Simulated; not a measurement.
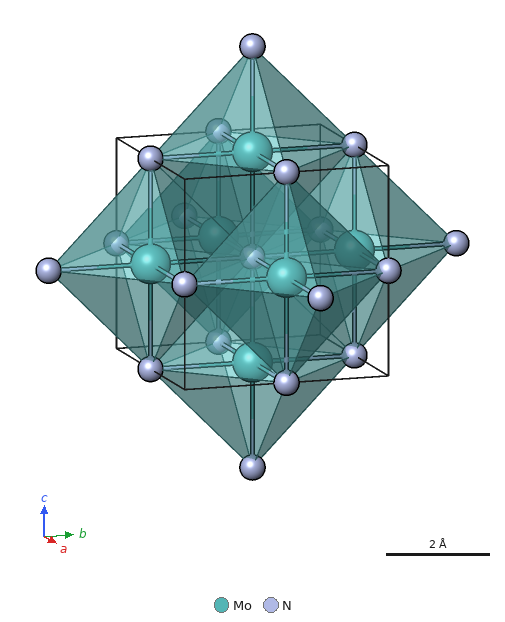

**Figure 1.** The starting structure (polyhedral view of the cell of the calculation, seen slightly off an axis; polyhedra are completed across the faces of the cell).

## Run report: Mo₃N₄, geometry relaxation (part 1 of 2)

System: Mo₃N₄ (7 atoms in the cell).
Method: DFT, PBE, paw_fr, spin-orbit coupling.

The run did not end well.

**Output**
```
band count auto-derived: 78 (N_el = 62.0; filled up to band 62; 76 by the electrons, moments and atoms)
Engine: dft, x86_64-unknown-linux-gnu
Pseudopotentials: kind: paw_fr
Pseudopotential: Mo, paw_fr, valence charge 14, recommended cutoff 420 eV (normal), Mo.paw#standard-fr
Pseudopotential: N, paw_fr, valence charge 5, recommended cutoff 420 eV (normal), N.paw#standard-fr
Functional definition: PBE
  parameter kappa = 0.804
  parameter beta = 0.06672455060314922
  exchange = pbe_x(kappa = kappa, mu = beta*pi^2/3)
  correlation = pbe_c(beta = beta)
non-collinear run that drives no moment, with spin-orbit: no starting moment large enough to seed its density (crystal.atoms[].spin), no starting occupations that ask for one, no magnetisation constraint and no magnetic field, so the semilocal B_xc is pinned to zero
Crystal: 7 atoms, lattice volume = 74.283 Å³
Basis set: ecut = 420 eV, 1419 PW (Γ), exchange–correlation on 60×60×60 points (8 copies of the dense FFT grid, shifted against one another)
Bands: 78, of which v1, the nominal top of the filled ones, is band 62 counted from 1 (61 counted from 0)
Symmetry: 48 space group operations + 48 with time reversal
Magnetic group: BNS 221.93 (UNI 1595), of the structure as read, at distance tolerance 4.2e-5 Å
k-points: 35 of 512
Projection manifold: j_resolved (fully-relativistic pseudo-atomic orbitals)
Non-local potential: Mo, projectors of the file, l = 0: 3, l = 1: 4, l = 2: 4, l = 3: 2
Non-local potential: N, projectors of the file, l = 0: 2, l = 1: 4, l = 2: 2
PAW form: soft (Blöchl's): semilocal exchange-correlation on the pseudo side does not see the compensation charge
PAW one-centre angular grid: Mo, 590 points (default); XC on 64 Gauss nodes
PAW one-centre angular grid: N, 110 points (default); XC on 64 Gauss nodes
Initial density: superposition of atomic densities (chi_scale 0.1, normalization cell, long waves kept (reshape's long-wave potential 0.01 eV rms))
Initial wavefunctions: pseudopotential atomic-orbital guess
Functional: x = pbe(κ = 0.804, μ = 0.2195149727645171), c = pbe(β = 0.06672455060314922)
SCF iter   1: F=—  HF=-16415.032242 eV  |F-HF|=—  |Δ(HF+E_count)|=         —  Δρ=1.75e-1  dr2=2.95e1  dr2_m=0.00e0 (ungated)  ethr=3.10e-3  |M|=0.00e0 ∫|m|=0.00e0 μB  |m|>n=0.0e0 m-floor=0.0e0 τ_xc=0.0e0  β_m=0.30  ⟨swp⟩=5.9  Hψ=6236  notcnv=0
preconditioner: auto → Kerker (q_TF=auto, 2.647 Å⁻¹)  [metal: Δε(μ)=0.015 eV  Ē_g=9.919 eV  σ=0.150 eV  W_gap=0.02  n_scr=26 (ndim 8)  ℏωp=26.6 eV  f_vac=0.000  D(μ)=4.16/eV (n_scr^D=32)]
spin=Noncollinear: Kerker preconditioning applied to the charge; magnetization (m_x, m_y, m_z) channels mix plain (no charge-response kernel on spin).
SCF iter   2: F=—  HF=-16409.742499 eV  |F-HF|=—  |Δ(HF+E_count)|=    5.29e0  Δρ=7.64e-2  dr2=5.35e0  dr2_m=0.00e0 (ungated)  ethr=3.10e-3  |M|=0.00e0 ∫|m|=0.00e0 μB  |m|>n=0.0e0 m-floor=0.0e0 τ_xc=0.0e0  β_m=0.40  ⟨swp⟩=2.9  Hψ=2617  notcnv=0
SCF iter   3: F=—  HF=-16408.719558 eV  |F-HF|=—  |Δ(HF+E_count)|=    1.02e0  Δρ=3.32e-2  dr2=3.21e-1  dr2_m=0.00e0 (ungated)  ethr=3.10e-3  |M|=0.00e0 ∫|m|=0.00e0 μB  |m|>n=0.0e0 m-floor=0.0e0 τ_xc=0.0e0  β_m=0.69  ⟨swp⟩=2.3  Hψ=2415  notcnv=0
SCF iter   4: F=—  HF=-16408.709211 eV  |F-HF|=—  |Δ(HF+E_count)|=   1.03e-2  Δρ=1.35e-2  dr2=1.76e-1  dr2_m=0.00e0 (ungated)  ethr=5.18e-4  |M|=0.00e0 ∫|m|=0.00e0 μB  |m|>n=0.0e0 m-floor=0.0e0 τ_xc=0.0e0  β_m=0.72  ⟨swp⟩=2.0  Hψ=2291  notcnv=0
SCF iter   5: F=—  HF=-16408.683296 eV  |F-HF|=—  |Δ(HF+E_count)|=   2.59e-2  Δρ=2.20e-3  dr2=3.66e-3  dr2_m=0.00e0 (ungated)  ethr=2.84e-4  |M|=0.00e0 ∫|m|=0.00e0 μB  |m|>n=0.0e0 m-floor=0.0e0 τ_xc=0.0e0  β_m=0.72  ⟨swp⟩=1.9  Hψ=1777  notcnv=0
SCF iter   6: F=—  HF=-16408.684121 eV  |F-HF|=—  |Δ(HF+E_count)|=   8.25e-4  Δρ=1.01e-3  dr2=9.94e-4  dr2_m=0.00e0 (ungated)  ethr=5.90e-6  |M|=0.00e0 ∫|m|=0.00e0 μB  |m|>n=0.0e0 m-floor=0.0e0 τ_xc=0.0e0  β_m=0.86  ⟨swp⟩=2.0  Hψ=2110  notcnv=0
SCF iter   7: F=—  HF=-16408.685106 eV  |F-HF|=—  |Δ(HF+E_count)|=   9.86e-4  Δρ=6.83e-4  dr2=7.14e-4  dr2_m=0.00e0 (ungated)  ethr=1.60e-6  |M|=0.00e0 ∫|m|=0.00e0 μB  |m|>n=0.0e0 m-floor=0.0e0 τ_xc=0.0e0  β_m=0.93  ⟨swp⟩=2.0  Hψ=1962  notcnv=0
SCF iter   8: F=—  HF=-16408.685177 eV  |F-HF|=—  |Δ(HF+E_count)|=   7.06e-5  Δρ=2.66e-4  dr2=9.96e-5  dr2_m=0.00e0 (ungated)  ethr=1.15e-6  |M|=0.00e0 ∫|m|=0.00e0 μB  |m|>n=0.0e0 m-floor=0.0e0 τ_xc=0.0e0  β_m=0.97  ⟨swp⟩=2.0  Hψ=1785  notcnv=0
SCF iter   9: F=—  HF=-16408.685161 eV  |F-HF|=—  |Δ(HF+E_count)|=   1.59e-5  Δρ=2.98e-5  dr2=1.28e-6  dr2_m=0.00e0 (ungated)  ethr=1.61e-7  |M|=0.00e0 ∫|m|=0.00e0 μB  |m|>n=0.0e0 m-floor=0.0e0 τ_xc=0.0e0  β_m=0.98  ⟨swp⟩=2.0  Hψ=1797  notcnv=0
SCF iter  10: F=-16408.685161 eV  HF=-16408.685161 eV  |F-HF|=2.22e-8  |Δ(HF+E_count)|=   1.54e-7  Δρ=4.12e-6  dr2=1.01e-8  dr2_m=0.00e0 (ungated)  ethr=1.61e-10  |M|=0.00e0 ∫|m|=0.00e0 μB  |m|>n=0.0e0 m-floor=0.0e0 τ_xc=0.0e0  ⟨swp⟩=5.3  Hψ=6126  notcnv=0
SCF 1 converged in 10 iterations: F = -16408.685161 eV  dr2 = 1.01e-8
  greatest PAW one-centre occupation: 0.998 electrons in one spin orbital (limit 2), on the Mo atom at site 1 (counted from 0), in its partial waves of l = 0
relax step   1: F+E_penalty+E_count = -16408.68516115 eV  Δ(F+E_penalty+E_count) = +0.000e0 eV  max|allowed force component| = 1.481e-29 eV/Å  Δτ_max = 0.0000 Å  P = +0.036 GPa  Ω = 74.283 Å³  (10 SCF iters, dr2 threshold 1.00e-7 eV, accepted)
Crystal: 7 atoms, lattice volume = 73.768 Å³
Projection manifold: j_resolved (fully-relativistic pseudo-atomic orbitals)
Initial density: handed on by an earlier stage of this run
Initial wavefunctions: those handed on with the density
iter 1 solved again at ethr=6.18e-6 eV; its pass at ethr=3.10e-3 eV (dr2=3.83e-3 eV) is discarded
SCF iter   1: F=—  HF=-16408.683697 eV  |F-HF|=—  |Δ(HF+E_count)|=         —  Δρ=2.04e-3  dr2=3.39e-3  dr2_m=0.00e0 (ungated)  ethr=6.18e-6  |M|=0.00e0 ∫|m|=0.00e0 μB  |m|>n=0.0e0 m-floor=0.0e0 τ_xc=0.0e0  β_m=0.30  ⟨swp⟩=2.0  Hψ=5867  notcnv=0
preconditioner: auto → Kerker (q_TF=auto, 2.650 Å⁻¹)  [metal: Δε(μ)=0.027 eV  Ē_g=8.642 eV  σ=0.150 eV  W_gap=0.04  n_scr=26 (ndim 8)  ℏωp=26.7 eV  f_vac=0.021  D(μ)=3.88/eV (n_scr^D=32)]
spin=Noncollinear: Kerker preconditioning applied to the charge; magnetization (m_x, m_y, m_z) channels mix plain (no charge-response kernel on spin).
SCF iter   2: F=—  HF=-16408.683126 eV  |F-HF|=—  |Δ(HF+E_count)|=   5.71e-4  Δρ=7.41e-4  dr2=4.04e-4  dr2_m=0.00e0 (ungated)  ethr=5.47e-6  |M|=0.00e0 ∫|m|=0.00e0 μB  |m|>n=0.0e0 m-floor=0.0e0 τ_xc=0.0e0  β_m=0.37  ⟨swp⟩=2.1  Hψ=1629  notcnv=0
SCF iter   3: F=—  HF=-16408.683065 eV  |F-HF|=—  |Δ(HF+E_count)|=   6.08e-5  Δρ=3.08e-4  dr2=6.47e-5  dr2_m=0.00e0 (ungated)  ethr=6.51e-7  |M|=0.00e0 ∫|m|=0.00e0 μB  |m|>n=0.0e0 m-floor=0.0e0 τ_xc=0.0e0  β_m=0.69  ⟨swp⟩=2.0  Hψ=1941  notcnv=0
SCF iter   4: F=—  HF=-16408.683060 eV  |F-HF|=—  |Δ(HF+E_count)|=   5.09e-6  Δρ=1.01e-4  dr2=1.31e-5  dr2_m=0.00e0 (ungated)  ethr=1.04e-7  |M|=0.00e0 ∫|m|=0.00e0 μB  |m|>n=0.0e0 m-floor=0.0e0 τ_xc=0.0e0  β_m=0.70  ⟨swp⟩=2.5  Hψ=2334  notcnv=0
SCF iter   5: F=—  HF=-16408.683060 eV  |F-HF|=—  |Δ(HF+E_count)|=   3.81e-7  Δρ=4.41e-5  dr2=2.47e-6  dr2_m=0.00e0 (ungated)  ethr=2.12e-8  |M|=0.00e0 ∫|m|=0.00e0 μB  |m|>n=0.0e0 m-floor=0.0e0 τ_xc=0.0e0  β_m=0.85  ⟨swp⟩=2.0  Hψ=1710  notcnv=0
SCF iter   6: F=—  HF=-16408.683061 eV  |F-HF|=—  |Δ(HF+E_count)|=   1.26e-6  Δρ=2.84e-5  dr2=9.09e-7  dr2_m=0.00e0 (ungated)  ethr=1.13e-9  |M|=0.00e0 ∫|m|=0.00e0 μB  |m|>n=0.0e0 m-floor=0.0e0 τ_xc=0.0e0  β_m=0.90  ⟨swp⟩=6.0  Hψ=5097  notcnv=0
SCF iter   7: F=-16408.683061 eV  HF=-16408.683061 eV  |F-HF|=1.53e-8  |Δ(HF+E_count)|=   1.03e-7  Δρ=4.66e-6  dr2=1.22e-8  dr2_m=0.00e0 (ungated)  ethr=1.13e-9  |M|=0.00e0 ∫|m|=0.00e0 μB  |m|>n=0.0e0 m-floor=0.0e0 τ_xc=0.0e0  ⟨swp⟩=4.7  Hψ=3941  notcnv=0
SCF 2 converged in 7 iterations: F = -16408.683061 eV  dr2 = 1.22e-8
relax step   2: F+E_penalty+E_count = -16408.68306098 eV  Δ(F+E_penalty+E_count) = +2.100e-3 eV  max|allowed force component| = 1.884e-29 eV/Å  Δτ_max = 0.0000 Å  P = +2.289 GPa  Ω = 73.768 Å³  energy of the carried Pulay correction = +1.610e-3 eV  (7 SCF iters, dr2 threshold 7.00e-7 eV, accepted)
Crystal: 7 atoms, lattice volume = 73.834 Å³
Projection manifold: j_resolved (fully-relativistic pseudo-atomic orbitals)
iter 1 solved again at ethr=1.00e-7 eV; its pass at ethr=3.10e-3 eV (dr2=6.23e-5 eV) is discarded
SCF iter   1: F=—  HF=-16408.683742 eV  |F-HF|=—  |Δ(HF+E_count)|=         —  Δρ=2.60e-4  dr2=5.54e-5  dr2_m=0.00e0 (ungated)  ethr=1.00e-7  |M|=0.00e0 ∫|m|=0.00e0 μB  |m|>n=0.0e0 m-floor=0.0e0 τ_xc=0.0e0  β_m=0.30  ⟨swp⟩=2.0  Hψ=5772  notcnv=0
preconditioner: auto → Kerker (q_TF=auto, 2.650 Å⁻¹)  [metal: Δε(μ)=0.022 eV  Ē_g=8.626 eV  σ=0.150 eV  W_gap=0.04  n_scr=26 (ndim 8)  ℏωp=26.6 eV  f_vac=0.021  D(μ)=3.88/eV (n_scr^D=32)]
spin=Noncollinear: Kerker preconditioning applied to the charge; magnetization (m_x, m_y, m_z) channels mix plain (no charge-response kernel on spin).
SCF iter   2: F=—  HF=-16408.683733 eV  |F-HF|=—  |Δ(HF+E_count)|=   9.34e-6  Δρ=9.51e-5  dr2=6.64e-6  dr2_m=0.00e0 (ungated)  ethr=8.93e-8  |M|=0.00e0 ∫|m|=0.00e0 μB  |m|>n=0.0e0 m-floor=0.0e0 τ_xc=0.0e0  β_m=0.37  ⟨swp⟩=2.1  Hψ=1629  notcnv=0
SCF iter   3: F=—  HF=-16408.683732 eV  |F-HF|=—  |Δ(HF+E_count)|=   1.02e-6  Δρ=4.01e-5  dr2=1.05e-6  dr2_m=0.00e0 (ungated)  ethr=1.07e-8  |M|=0.00e0 ∫|m|=0.00e0 μB  |m|>n=0.0e0 m-floor=0.0e0 τ_xc=0.0e0  β_m=0.68  ⟨swp⟩=2.0  Hψ=1941  notcnv=0
SCF iter   4: F=-16408.683732 eV  HF=-16408.683732 eV  |F-HF|=7.89e-8  |Δ(HF+E_count)|=   1.07e-7  Δρ=1.26e-5  dr2=1.99e-7  dr2_m=0.00e0 (ungated)  ethr=3.36e-10  |M|=0.00e0 ∫|m|=0.00e0 μB  |m|>n=0.0e0 m-floor=0.0e0 τ_xc=0.0e0  ⟨swp⟩=4.2  Hψ=4434  notcnv=0
SCF 3 converged in 4 iterations: F = -16408.683732 eV  dr2 = 1.99e-7
  greatest PAW one-centre occupation: 0.998 electrons in one spin orbital (limit 2), on the Mo atom at site 2 (counted from 0), in its partial waves of l = 0
relax step   3: F+E_penalty+E_count = -16408.68373155 eV  Δ(F+E_penalty+E_count) = -6.706e-4 eV  max|allowed force component| = 1.134e-29 eV/Å  Δτ_max = 0.0000 Å  P = +1.998 GPa  Ω = 73.834 Å³  energy of the carried Pulay correction = +1.404e-3 eV  (4 SCF iters, dr2 threshold 2.08e-7 eV, accepted)
Projection manifold: j_resolved (fully-relativistic pseudo-atomic orbitals)
Initial wavefunctions: pseudopotential atomic-orbital guess (no wavefunctions were taken with the density)
iter 1 solved again at ethr=3.31e-8 eV; its pass at ethr=3.10e-3 eV (dr2=2.05e-5 eV) is discarded
```

The run behind this (7 atoms in its input) was stopped at its time limit after 4.1 min of wall time on 2 threads of Intel Xeon at 2.5 GHz (Skylake/Cascade Lake), with a peak memory of 0.72 GiB. Launch command: `dft run input.yaml --threads 2 --pin off --max-ram 7168MiB --backend cpu --events-out ev --progress --plain --runs-dir out`. The host was shared with other jobs. The program was a development build.
